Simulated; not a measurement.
SnHCl₃O (charge +1): geometry relaxation

SnHCl₃O, charge +1, multiplicity 2, computed with PBE0/def2-SVP, UKS, core potentials def2-SVP.

The geometry comes from this level: PBE0-D4/def2-TZVP. Figures and captions count atoms from 1; the log counts them from 0 in places.

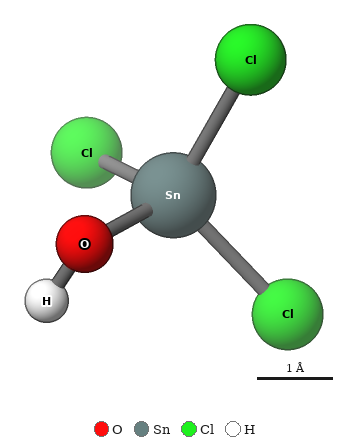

The structure as given in the input (ball-and-stick view, seen at an oblique angle). Sticks mark near contacts. Bond lengths as drawn: Cl–Sn 2.28 to 2.30 Å, H–O 0.96 Å and O–Sn 1.93 Å.

The input:
```yaml
crystal:
  periodic: [false, false, false]
  atoms:
    - {symbol: O, position_ang: [-0.674300, 0.477500, 1.363600]}
    - {symbol: Sn, position_ang: [0.251900, -0.201000, -0.189900]}
    - {symbol: Cl, position_ang: [1.931200, -1.529700, 0.595300]}
    - {symbol: Cl, position_ang: [-1.175400, -1.411300, -1.519500]}
    - {symbol: Cl, position_ang: [1.105000, 1.525900, -1.439200]}
    - {symbol: H, position_ang: [-1.396100, 1.074500, 1.143600]}
basis:
  gaussian:
    orbitals: def2-SVP
total_charge: 1
magnetization:
  spin_polarized: true
  initial_magnetization: 1
hamiltonian:
  xc: {name: PBE0}
relax: {}
```

Run on 1 thread of Arm Neoverse N1, 24 GiB of memory available, shared host.

Command:
```bash
dft run job.yaml --threads 1 --pin off --max-ram 3480MiB --events-out events.jsonl --progress --plain --runs-dir runs
```

Output:
```
The last accepted step is kept in runs//last_step.txt (removed where the run ends without a failure and the disk answers)
Functional definition: PBE0
  name "PBE0"
  parameter a = 0.25
  parameter kappa = 0.804
  parameter beta = 0.06672455060314922
  exchange = (1 - a)*pbe_x(kappa = kappa, mu = beta*pi^2/3) + a*exact_x
  correlation = pbe_c(beta = beta)
1067 factors; integrals over basis functions are off by at most 2.2e-4 eV
mean field evaluation 1: about -45418.5160 eV, gradient 4.8e1 eV
mean field evaluation 2: about -45316.0293 eV, gradient 1.2e2 eV
mean field evaluation 4: about -45426.7175 eV, gradient 9.9e0 eV
mean field evaluation 8: about -45427.2490 eV, gradient 9.4e-1 eV
mean field evaluation 16: about -45427.2816 eV, gradient 6.2e-2 eV
mean field evaluation 32: about -45427.2821 eV, gradient 4.6e-4 eV
mean field evaluation 64: about -45427.2737 eV, gradient 2.6e-1 eV
mean field evaluation 96: about -45427.2939 eV, gradient 3.4e-2 eV
mean field evaluation 128: about -45426.3242 eV, gradient 1.1e1 eV
mean field evaluation 160: about -45427.0575 eV, gradient 4.4e0 eV
mean field evaluation 192: about -45427.2535 eV, gradient 2.3e-1 eV
mean field -45427.29395961 eV, -1669.4222612899 hartree, gradient 4.2e-6 eV, S^2 0.755766; 20 other end points of the search recorded, 0 dependent functions left out
the calculation of the forces begins
reference -45427.29398591 eV, -1669.4222622565 hartree; 41, 40 occupied and 58, 59 virtual orbitals, 1067 factors
relax step   1: F+E_penalty+E_count = -45427.29395961 eV  Δ(F+E_penalty+E_count) = +0.000e0 eV  max|allowed force component| = 9.613e-1 eV/Å  Δτ_max = 0.0000 Å  (805 SCF iters, accepted)
these checks for a lower state are left out or cut short: starts, cluster_reference, orbital_swaps, neighbouring_geometries, increment
1067 factors; integrals over basis functions are off by at most 2.1e-4 eV
mean field evaluation 224: about -45427.3865 eV, gradient 2.0e-2 eV
mean field -45427.41468852 eV, -1669.4266979954 hartree, gradient 2.9e-6 eV, S^2 0.757035; 1 other end points of the search recorded, 0 dependent functions left out
[... from here on the field's lines of each further geometry are left out, up to the last ...]
relax step   2: F+E_penalty+E_count = -45427.41468852 eV  Δ(F+E_penalty+E_count) = -1.207e-1 eV  max|allowed force component| = 9.483e-1 eV/Å  Δτ_max = 0.0740 Å  (174 SCF iters, accepted)
relax step   3: F+E_penalty+E_count = -45427.54137655 eV  Δ(F+E_penalty+E_count) = -1.267e-1 eV  max|allowed force component| = 1.285e0 eV/Å  Δτ_max = 0.1904 Å  (66 SCF iters, accepted)
relax step   4: F+E_penalty+E_count = -45427.68459301 eV  Δ(F+E_penalty+E_count) = -1.432e-1 eV  max|allowed force component| = 1.191e0 eV/Å  Δτ_max = 0.1615 Å  (64 SCF iters, accepted)
relax step   5: F+E_penalty+E_count = -45427.83426991 eV  Δ(F+E_penalty+E_count) = -1.497e-1 eV  max|allowed force component| = 6.884e-1 eV/Å  Δτ_max = 0.1505 Å  (64 SCF iters, accepted)
relax step   6: F+E_penalty+E_count = -45427.84349207 eV  Δ(F+E_penalty+E_count) = -9.222e-3 eV  max|allowed force component| = 1.761e0 eV/Å  Δτ_max = 0.1920 Å  (49 SCF iters, accepted)
relax step   7: F+E_penalty+E_count = -45427.89629880 eV  Δ(F+E_penalty+E_count) = -5.281e-2 eV  max|allowed force component| = 7.136e-1 eV/Å  Δτ_max = 0.0651 Å  (46 SCF iters, accepted)
relax step   8: F+E_penalty+E_count = -45427.92290115 eV  Δ(F+E_penalty+E_count) = -2.660e-2 eV  max|allowed force component| = 9.421e-1 eV/Å  Δτ_max = 0.1644 Å  (43 SCF iters, accepted)
relax step   9: F+E_penalty+E_count = -45427.93951211 eV  Δ(F+E_penalty+E_count) = -1.661e-2 eV  max|allowed force component| = 1.154e0 eV/Å  Δτ_max = 0.1687 Å  (43 SCF iters, accepted)
relax step  10: F+E_penalty+E_count = -45427.96610528 eV  Δ(F+E_penalty+E_count) = -2.659e-2 eV  max|allowed force component| = 2.570e-1 eV/Å  Δτ_max = 0.1382 Å  (41 SCF iters, accepted)
relax step  11: F+E_penalty+E_count = -45427.96968468 eV  Δ(F+E_penalty+E_count) = -3.579e-3 eV  max|allowed force component| = 1.711e-1 eV/Å  Δτ_max = 0.1627 Å  (40 SCF iters, accepted)
relax step  12: F+E_penalty+E_count = -45427.98613583 eV  Δ(F+E_penalty+E_count) = -1.645e-2 eV  max|allowed force component| = 1.033e-1 eV/Å  Δτ_max = 0.0817 Å  (44 SCF iters, accepted)
relax step  13: F+E_penalty+E_count = -45427.98625506 eV  Δ(F+E_penalty+E_count) = -1.192e-4 eV  max|allowed force component| = 1.006e-1 eV/Å  Δτ_max = 0.0019 Å  (29 SCF iters, accepted)
relax step  14: F+E_penalty+E_count = -45427.98726856 eV  Δ(F+E_penalty+E_count) = -1.013e-3 eV  max|allowed force component| = 4.395e-2 eV/Å  Δτ_max = 0.0304 Å  (43 SCF iters, accepted)
the calculation of the forces begins
reference -45427.98756010 eV, -1669.4477506377 hartree; 41, 40 occupied and 58, 59 virtual orbitals, 1070 factors
relax step  15: F+E_penalty+E_count = -45427.98753396 eV  Δ(F+E_penalty+E_count) = -2.654e-4 eV  max|allowed force component| = 4.372e-3 eV/Å  Δτ_max = 0.0113 Å  (36 SCF iters, accepted)
1070 factors; integrals over basis functions are off by at most 2.4e-4 eV
mean field evaluation 352: about -45427.9875 eV, gradient 3.2e-3 eV
```

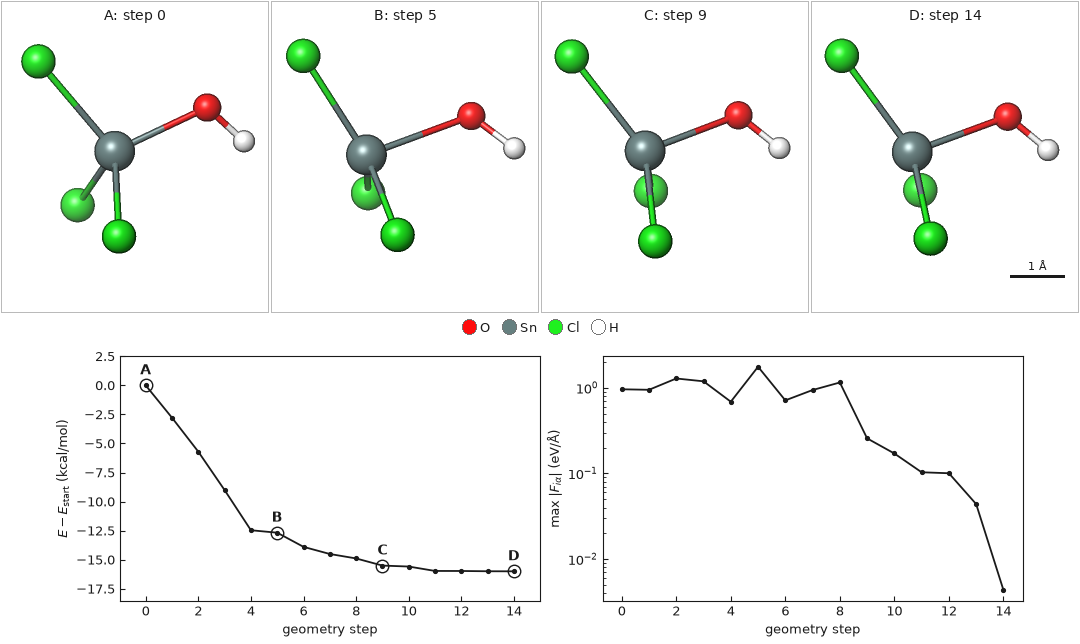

Frames of the relaxation (ball-and-stick view, seen at a tilt) above the curves, on which the letters mark them (the first geometry is step 0 here and step 1 in the log).

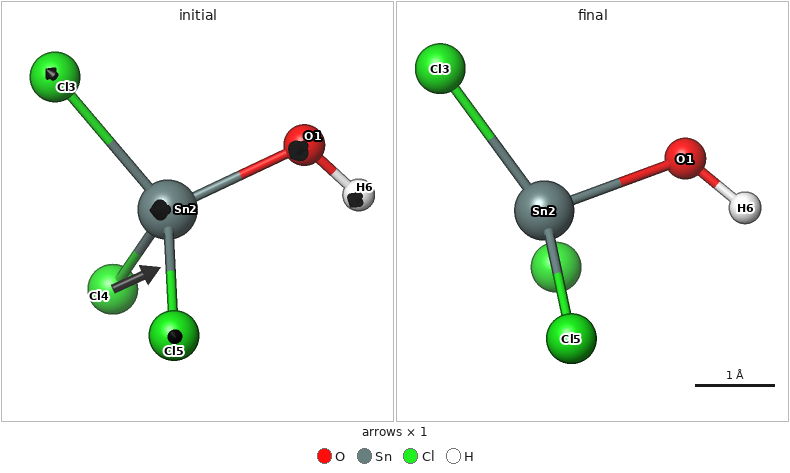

Before (left) and after (right) the relaxation, at one scale (ball-and-stick view, seen at a tilt). The black arrows give the displacements, at true length. Cl4 moves most after the best rigid fit: 0.67 Å. By element the largest moves are Cl 0.67 Å, O 0.43 Å, Sn 0.36 Å, H 0.26 Å. Distances before and after: O1–Sn2 1.932 → 2.096 Å, Sn2–Cl4 2.296 → 2.362 Å, Sn2–Cl5 2.296 → 2.270 Å, O1–H6 0.962 → 0.982 Å. Among the angles that change: O1–Sn2–Cl4 110.7° → 69.3°, Cl3–Sn2–Cl5 110.6° → 122.6°, Cl4–Sn2–Cl5 108.2° → 114.9°. Over 14 geometry steps the energy falls by 16.0 kcal/mol. Largest force component: 0.96 eV/Å at the start, 0.0044 eV/Å at the end. (Atoms are counted from 1 in the order of the input.)

```
mean field -45427.98753396 eV, -1669.4477496773 hartree, gradient 1.9e-5 eV, S^2 0.756816; 3 other end points of the search recorded, 0 dependent functions left out
the calculation of the forces begins
reference -45427.98756010 eV, -1669.4477506377 hartree; 41, 40 occupied and 58, 59 virtual orbitals, 1070 factors
Total energy: -45427.98756010 eV, -1669.4477506377 hartree
Atom 0 at    -0.901131     0.217621     1.108288 Å, force    -0.000316     0.002976    -0.004213 eV/Å
Atom 1 at     0.597417    -0.186124    -0.299768 Å, force     0.000975    -0.001028     0.002821 eV/Å
Atom 2 at     2.088956    -1.616630     0.624501 Å, force     0.000105    -0.000008     0.000298 eV/Å
Atom 3 at    -1.461973    -1.121354    -0.979919 Å, force    -0.001395     0.001819     0.000884 eV/Å
Atom 4 at     1.228696     1.672106    -1.440970 Å, force    -0.000538     0.000612    -0.000668 eV/Å
Atom 5 at    -1.509665     0.970281     0.941767 Å, force     0.001169    -0.004372     0.000878 eV/Å
Dipole moment:    -0.363181     0.300113     0.082104 e Å
```

Trajectory as extended XYZ (Å, eV, eV/Å), 15 frames, from step=1 to step=15:
```
6
Properties=species:S:1:pos:R:3:forces:R:3 step=1 energy=-45427.29396
O    -0.6743    0.4775    1.3636   -0.2394   0.1406   0.9613
Sn    0.2519   -0.2010   -0.1899    0.6424  -0.4486  -0.8855
Cl    1.9312   -1.5297    0.5953    0.4491  -0.3604   0.2140
Cl   -1.1754   -1.4113   -1.5195   -0.3975  -0.3079  -0.2278
Cl    1.1050    1.5259   -1.4392    0.1956   0.4539  -0.1993
H    -1.3961    1.0745    1.1436   -0.6502   0.5224   0.1372
6
Properties=species:S:1:pos:R:3:forces:R:3 step=2 energy=-45427.41469
O    -0.7072    0.5012    1.3488   -0.2327   0.1468   0.4426
Sn    0.2802   -0.2203   -0.2206    0.9072  -0.6348  -0.9483
Cl    1.9882   -1.5755    0.5837   -0.3317   0.2554  -0.0475
Cl   -1.2200   -1.4670   -1.5079    0.0694   0.2054   0.2487
Cl    1.1463    1.5835   -1.4258   -0.1988  -0.1484   0.2458
H    -1.4452    1.1141    1.1756   -0.2134   0.1756   0.0587
6
Properties=species:S:1:pos:R:3:forces:R:3 step=3 energy=-45427.54138
O    -0.6777    0.4723    1.2412   -0.6217   0.4010   0.6323
Sn    0.4029   -0.3065   -0.3380    1.0407  -0.6823  -1.2849
Cl    2.0400   -1.6238    0.7150   -0.8730   0.7042  -0.5480
Cl   -1.3825   -1.4483   -1.4242    0.8132   0.6176   0.6211
Cl    1.0840    1.7380   -1.3436   -0.3988  -1.0127   0.5670
H    -1.4244    1.1042    1.1035    0.0396  -0.0278   0.0126
6
Properties=species:S:1:pos:R:3:forces:R:3 step=4 energy=-45427.68459
O    -0.7168    0.4654    1.1813   -0.2419   0.0249   0.2258
Sn    0.5142   -0.3750   -0.4328   -0.1353   0.2194  -0.4924
Cl    2.0844   -1.6449    0.7161   -0.6072   0.4839  -0.4828
Cl   -1.4524   -1.4043   -1.2858    1.0793   0.5359   0.4586
Cl    1.0614    1.7827   -1.2394   -0.2218  -1.1910   0.3436
H    -1.4485    1.1122    1.0143    0.1269  -0.0731  -0.0528
6
Properties=species:S:1:pos:R:3:forces:R:3 step=5 energy=-45427.83427
O    -0.8151    0.3539    1.2053   -0.4861   0.5690  -0.4147
Sn    0.5268   -0.3488   -0.4524   -0.3061   0.3767  -0.0014
Cl    2.0606   -1.5916    0.6761   -0.0586   0.0331  -0.1089
Cl   -1.4247   -1.3647   -1.2103    0.4710   0.2775   0.1762
Cl    1.0981    1.7443   -1.2497   -0.1153  -0.5680   0.0809
H    -1.4034    1.1428    0.9849    0.4951  -0.6884   0.2679
6
Properties=species:S:1:pos:R:3:forces:R:3 step=6 energy=-45427.84349
O    -0.9579    0.2396    1.1470   -0.3717   1.6634  -0.4602
Sn    0.5455   -0.3088   -0.4063   -0.1245   0.3198   0.2867
Cl    2.0885   -1.5812    0.6457    0.0922  -0.0829   0.0547
Cl   -1.3880   -1.2937   -1.1494   -0.1974  -0.0388  -0.0890
Cl    1.1247    1.6985   -1.3184   -0.0133  -0.1004   0.0057
H    -1.3705    1.1815    1.0353    0.6147  -1.7612   0.2020
6
Properties=species:S:1:pos:R:3:forces:R:3 step=7 energy=-45427.89630
O    -0.8983    0.2648    1.1542   -0.3095   0.6233  -0.1913
Sn    0.5212   -0.3175   -0.4040    0.1738   0.2699   0.0988
Cl    2.0785   -1.5588    0.6769   -0.0050  -0.0542  -0.0124
Cl   -1.4062   -1.2868   -1.1953   -0.1259  -0.0121   0.0236
Cl    1.1112    1.6866   -1.3204   -0.0111  -0.1133  -0.0120
H    -1.3642    1.1476    1.0425    0.2777  -0.7136   0.0933
6
Properties=species:S:1:pos:R:3:forces:R:3 step=8 energy=-45427.92290
O    -0.8708    0.2683    1.1563   -0.6813   0.7986  -0.3901
Sn    0.5667   -0.2786   -0.3785    0.1691   0.2904   0.2296
Cl    2.0953   -1.5985    0.6526   -0.0363   0.0005  -0.0414
Cl   -1.4244   -1.1947   -1.0941   -0.2036  -0.0685   0.0136
Cl    1.1619    1.6845   -1.3661    0.0188  -0.0790  -0.0155
H    -1.4864    1.0548    0.9836    0.7332  -0.9421   0.2038
6
Properties=species:S:1:pos:R:3:forces:R:3 step=9 energy=-45427.93951
O    -0.8380    0.2549    1.1323   -1.1540   0.7367  -0.1351
Sn    0.5924   -0.2273   -0.3328    0.5274   0.2359   0.0574
Cl    2.1088   -1.6014    0.6507   -0.1045   0.0362  -0.0753
Cl   -1.4636   -1.0682   -1.0031   -0.3176  -0.2388  -0.0834
Cl    1.2201    1.6586   -1.4342    0.0296  -0.0301  -0.0188
H    -1.5775    0.9194    0.9411    1.0191  -0.7399   0.2551
6
Properties=species:S:1:pos:R:3:forces:R:3 step=10 energy=-45427.96610
O    -0.9495    0.1732    1.1311    0.2570   0.0901  -0.1565
Sn    0.6115   -0.1270   -0.2526   -0.1789  -0.1622   0.0316
Cl    2.0887   -1.6102    0.6107    0.0055   0.0429   0.0547
Cl   -1.4267   -1.0756   -0.9975   -0.0669  -0.0281  -0.0113
Cl    1.2646    1.6361   -1.5215   -0.0049   0.0907   0.0816
H    -1.5463    0.9394    0.9837   -0.0118  -0.0334  -0.0001
6
Properties=species:S:1:pos:R:3:forces:R:3 step=11 energy=-45427.96968
O    -0.8705    0.2150    1.0891   -0.0847   0.0190   0.0402
Sn    0.5835   -0.2340   -0.3719    0.0346   0.1444   0.1711
Cl    2.0878   -1.5728    0.6642    0.0004  -0.0649  -0.0738
Cl   -1.4980   -1.1390   -0.9835    0.0457  -0.0158  -0.0536
Cl    1.2225    1.6974   -1.3844   -0.0146  -0.0608  -0.0842
H    -1.4830    0.9693    0.9403    0.0186  -0.0220   0.0002
6
Properties=species:S:1:pos:R:3:forces:R:3 step=12 energy=-45427.98614
O    -0.9010    0.2115    1.1192    0.0928  -0.1033  -0.0698
Sn    0.5931   -0.1847   -0.3075   -0.0441   0.0048   0.0208
Cl    2.0872   -1.5992    0.6356    0.0097  -0.0165   0.0029
Cl   -1.4573   -1.1224   -1.0058    0.0280   0.0347   0.0544
Cl    1.2342    1.6710   -1.4482   -0.0122  -0.0001   0.0100
H    -1.5139    0.9596    0.9606   -0.0741   0.0804  -0.0182
6
Properties=species:S:1:pos:R:3:forces:R:3 step=13 energy=-45427.98626
O    -0.9007    0.2118    1.1188    0.0878  -0.1006  -0.0657
Sn    0.5930   -0.1848   -0.3068   -0.0377   0.0036   0.0170
Cl    2.0871   -1.6001    0.6351    0.0091  -0.0159   0.0025
Cl   -1.4580   -1.1221   -1.0044    0.0273   0.0335   0.0528
Cl    1.2339    1.6709   -1.4479   -0.0121  -0.0007   0.0098
H    -1.5129    0.9602    0.9591   -0.0745   0.0801  -0.0164
6
Properties=species:S:1:pos:R:3:forces:R:3 step=14 energy=-45427.98727
O    -0.9042    0.2140    1.1058    0.0439  -0.0262   0.0266
Sn    0.6000   -0.1854   -0.2974    0.0125   0.0029   0.0135
Cl    2.0934   -1.6159    0.6257   -0.0142   0.0093  -0.0049
Cl   -1.4634   -1.1106   -0.9768   -0.0221  -0.0288  -0.0254
Cl    1.2299    1.6686   -1.4457    0.0036   0.0056   0.0016
H    -1.5134    0.9652    0.9422   -0.0238   0.0372  -0.0114
6
Properties=species:S:1:pos:R:3:forces:R:3 step=15 energy=-45427.98753
O    -0.9011    0.2176    1.1083   -0.0003   0.0030  -0.0042
Sn    0.5974   -0.1861   -0.2998    0.0010  -0.0010   0.0028
Cl    2.0890   -1.6166    0.6245    0.0001   0.0000   0.0003
Cl   -1.4620   -1.1214   -0.9799   -0.0014   0.0018   0.0009
Cl    1.2287    1.6721   -1.4410   -0.0005   0.0006  -0.0007
H    -1.5097    0.9703    0.9418    0.0012  -0.0044   0.0009
```

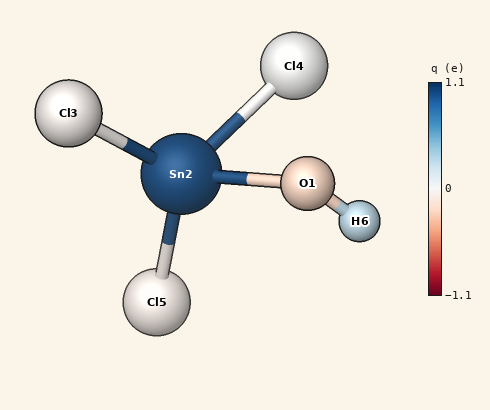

Mulliken charges, as the colour of each atom (ball-and-stick view, seen at a tilt; atoms are numbered from 1 in the order of the input). By element: O −0.21, Sn +1.02, Cl −0.05 to +0.01 and H +0.28 e.

Results in brief:

| quantity | value |
| --- | --- |
| outcome | converged |
| total energy | −1669.447751 hartree |
| basis functions | 99 |
| largest force | 0.005 eV/Å |
| ⟨S²⟩ | 0.757 |
| SCF solution under orbital rotations | stable |
| wall time | 8.9 min |
| peak memory | 0.5 GiB |
